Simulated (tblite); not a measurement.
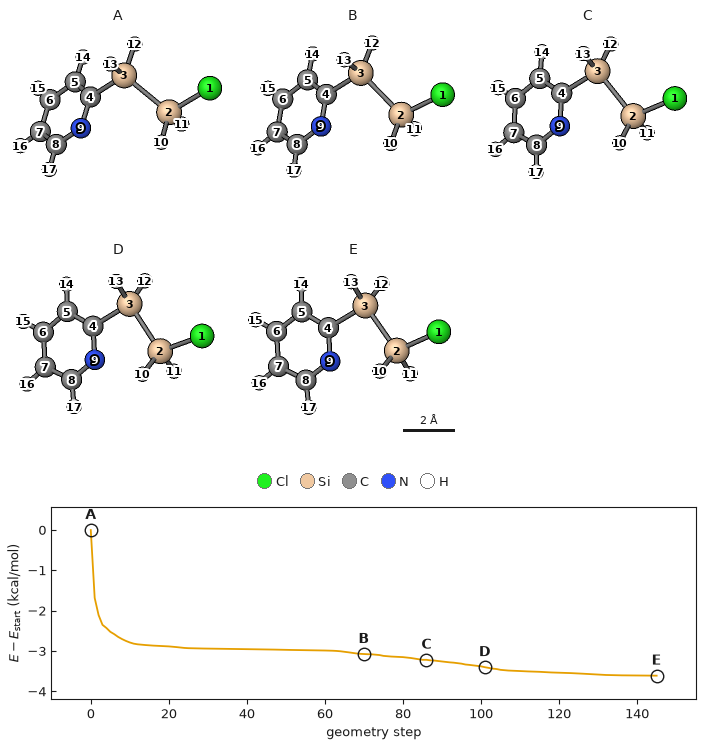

Frames of a relaxation of C₅H₈ClNSi₂, marked on the history of the run. The picture is a ball-and-stick view, seen from a free direction.

These are results of tblite, GFN2-xTB geometry optimisation, gas phase, not measurements. 

**What happens along the run?**

The energy falls by 3.61 kcal/mol in 145 geometry steps. H17 moves most after the best rigid fit: 1.19 Å. Largest moves by element: H 1.19 Å, N 0.79 Å, C 0.71 Å, Cl 0.54 Å, Si 0.46 Å. Near-neighbour distances that change, for instance: C4–N9 1.365 → 1.333 Å, C8–N9 1.349 → 1.320 Å, Si2–H10 1.493 → 1.464 Å, Cl1–Si2 2.069 → 2.041 Å. Among the angles between lasting bonds that change: Si2–Si3–H12 110.5° → 117.1°, Si2–Si3–C4 107.9° → 102.4°, Si2–Si3–H13 113.0° → 117.0°. Among other motions, torsion angles change about Si3–C4 by about 50°. From step 0 to 70: H17 moves most (0.38 Å), energy −3.07 kcal/mol. From step 70 to 86: H17 moves most (0.35 Å), energy −0.14 kcal/mol. From step 86 to 101: H17 moves most (0.40 Å), energy −0.18 kcal/mol. From step 101 to 145: H10 moves most (0.24 Å), energy −0.21 kcal/mol.

```
step  E − E(0), kcal/mol
   0                0.00
   1               -1.68
   2               -2.11
   3               -2.35
   4               -2.43
   5               -2.52
   6               -2.58
   7               -2.65
   8               -2.70
   9               -2.75
  10               -2.79
  17               -2.87
  24               -2.92
  31               -2.94
  38               -2.95
  46               -2.96
  53               -2.97
  60               -2.99
  67               -3.04
  74               -3.10
  81               -3.16
  88               -3.23
  95               -3.31
 102               -3.42
 109               -3.49
 117               -3.53
 124               -3.55
 131               -3.59
 138               -3.60
 145               -3.61
```

The GFN2-xTB geometry optimisation behind this (17 atoms in its input) took 2.5 s of wall time on one thread of Arm Neoverse N1, with a peak memory of 0.18 GiB. The host was shared with other jobs.
